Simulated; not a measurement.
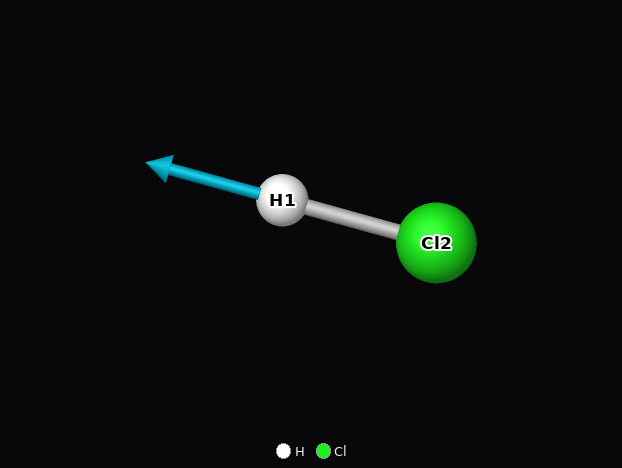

The arrows show one normal mode. Harmonic vibrations computed with RKS PBE0-D4/def2-TZVP at a stationary point of the same level.

Q: Describe the motion.

A: Mostly Cl–H stretching.

Q: Estimate its harmonic wavenumber.

A: 2998 cm⁻¹; it is mode 1 of 1 counted from the lowest.

Time and hardware: the PBE0-D4/def2-TZVP vibrational analysis behind this (2 atoms in its input) took 1.2 s (wall time) on 4 threads of Intel Xeon Platinum 8488C. The host was shared, and the program was a development build.
